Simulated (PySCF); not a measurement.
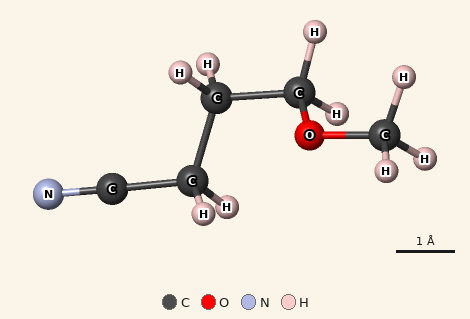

The structure (ball-and-stick view, seen at a tilt). Bond lengths as drawn: C–C 1.46 to 1.53 Å, C–H 1.10 to 1.11 Å, C–N 1.16 Å and C–O 1.39 to 1.40 Å.

Run report: C5H9NO, NMR shielding calculation

- system: C5H9NO
- method: GIAO WP04/pcSseg-1 NMR shielding, non-relativistic, IEF-PCM chloroform (PySCF 2.14.0)

The geometry comes from this level: PBE0-D3(BJ)/def2-SVP. Figures and captions count atoms from 1; the log counts them from 0 in places.

The input
```
{"job": {"xc": "WP04", "basis": "pcSseg-1", "solvent": "chloroform", "kind": "nmr", "pop": false}, "charge": 0, "multiplicity": 1}
C      2.287004    -0.398975     1.040438
O      1.118314     0.343646     0.884649
C      0.775261     0.584798    -0.447075
C     -0.512634     1.378214    -0.481855
C     -1.643054     0.642647     0.239134
C     -2.888699     1.395802     0.270832
N     -3.871767     2.006393     0.285902
H      2.453933    -0.544004     2.117047
H      3.168050     0.121846     0.614066
H      2.214865    -1.393939     0.557177
H      0.651048    -0.373998    -0.996113
H      1.577173     1.147822    -0.967366
H     -0.790235     1.575273    -1.528867
H     -0.348192     2.354907    -0.000784
H     -1.839665    -0.329918    -0.241479
H     -1.331394     0.425373     1.272190
```

The first line tells a small driver script what to run in PySCF; the rest is the geometry in Å.

Launched with:
```bash
OMP_NUM_THREADS=1 python <driver script> task.json out
```

What the program printed
```
coarse grid: 13160 points
cycle   1  E = -333.2691090442  dE =  6.584e-01  |g| = 9.765e-01  |ddm| = 3.544e+00
cycle   2  E = -332.8378618564  dE =  4.312e-01  |g| = 1.728e+00  |ddm| = 2.203e+00
cycle   3  E = -333.4271938988  dE = -5.893e-01  |g| = 3.463e-01  |ddm| = 1.620e+00
cycle   4  E = -333.4514014670  dE = -2.421e-02  |g| = 1.329e-01  |ddm| = 2.741e-01
cycle   5  E = -333.4546279095  dE = -3.226e-03  |g| = 4.009e-02  |ddm| = 1.046e-01
cycle   6  E = -333.4549473623  dE = -3.195e-04  |g| = 7.639e-03  |ddm| = 2.908e-02
cycle   7  E = -333.4549600085  dE = -1.265e-05  |g| = 1.917e-03  |ddm| = 6.445e-03
cycle   8  E = -333.4549608571  dE = -8.486e-07  |g| = 3.483e-04  |ddm| = 1.726e-03
final grid: 126592 points
cycle   9  E = -333.5325766943  dE = -5.328e-05  |g| = 1.017e-02  |ddm| = 3.006e-02
cycle  10  E = -333.5325564375  dE =  2.026e-05  |g| = 1.466e-02  |ddm| = 1.443e-02
cycle  11  E = -333.5325978001  dE = -4.136e-05  |g| = 1.821e-03  |ddm| = 8.708e-03
cycle  12  E = -333.5325984199  dE = -6.199e-07  |g| = 4.748e-04  |ddm| = 1.492e-03
cycle  13  E = -333.5325984453  dE = -2.535e-08  |g| = 3.254e-04  |ddm| = 4.361e-04
cycle  14  E = -333.5325984675  dE = -2.224e-08  |g| = 5.624e-05  |ddm| = 2.269e-04
cycle  15  E = -333.5325984683  dE = -7.433e-10  |g| = 8.025e-06  |ddm| = 5.251e-05
```

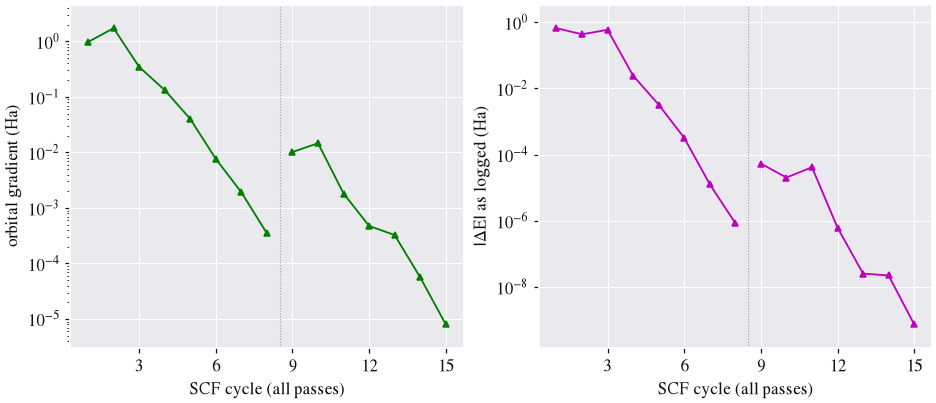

Convergence of the self-consistent field: orbital gradient and size of the energy change against the SCF cycle. The dotted line marks the change from a coarse to the final integration grid. The first 8 cycles use a coarse grid, the final grid takes over at cycle 9, and the field converges after 15 cycles in all.

```
converged SCF energy = -333.5325984683

GIAO shielding tensors (ppm)
atom      isotropic    diamagn.    paramagn.     s11        s22        s33       span
  0 C      112.291     242.767    -130.476     82.022     85.982    168.869     86.846
  1 O      297.746     402.701    -104.955    271.265    301.062    320.912     49.647
  2 C      100.188     248.317    -148.129     72.979     84.508    143.078     70.099
  3 C      141.583     250.036    -108.453    128.938    140.202    155.609     26.671
  4 C      154.869     248.897     -94.028    136.958    155.822    171.827     34.869
  5 C       47.135     258.848    -211.714    -77.676    -72.885    291.965    369.641
  6 N      -23.977     340.122    -364.099   -190.452   -188.333    306.854    497.306
  7 H       28.041      27.964       0.077     24.308     25.623     34.192      9.885
  8 H       28.397      27.548       0.849     24.874     25.941     34.377      9.503
  9 H       28.524      29.848      -1.324     24.938     26.287     34.348      9.410
 10 H       28.599      33.554      -4.955     24.962     28.447     32.387      7.425
 11 H       28.218      30.509      -2.291     24.425     27.807     32.422      7.998
 12 H       29.956      30.155      -0.199     25.773     29.035     35.060      9.287
 13 H       29.697      30.193      -0.497     25.798     29.263     34.028      8.230
 14 H       29.528      30.343      -0.814     24.667     29.489     34.429      9.762
 15 H       28.877      30.407      -1.530     23.067     30.416     33.148     10.080
```

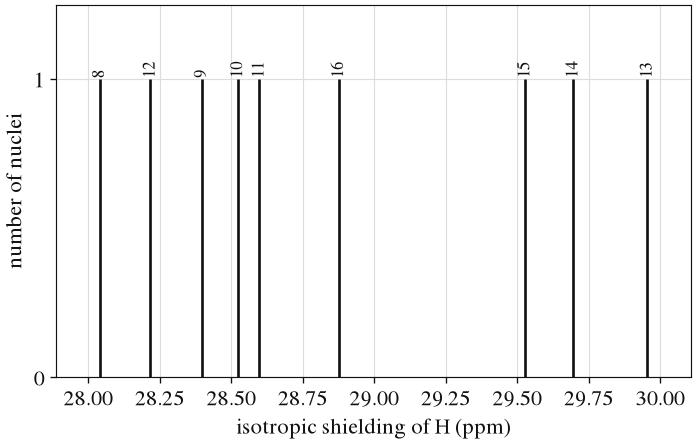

Isotropic shieldings of the hydrogen nuclei in this fixed geometry, labelled by atom number; shielding grows to the right, so chemical shift grows to the left. The least shielded is H8 (28.0 ppm), the most shielded H13 (30.0 ppm).

Summary

```tsv
quantity	value
outcome	converged
total energy	−333.532598 hartree
HOMO	−8.73 eV
LUMO	−1.40 eV
dipole moment	6.28 D
isotropic shielding, C	47.1 to 154.9 ppm
isotropic shielding, O	297.7 ppm
isotropic shielding, N	−24.0 ppm
isotropic shielding, H	28.0 to 30.0 ppm
hardware	1 CPU thread, shared host
wall time	43 s
peak memory	1.1 GiB
```

Hardware used: one thread of Intel Xeon at 2.5 GHz. The machine was shared with other jobs.
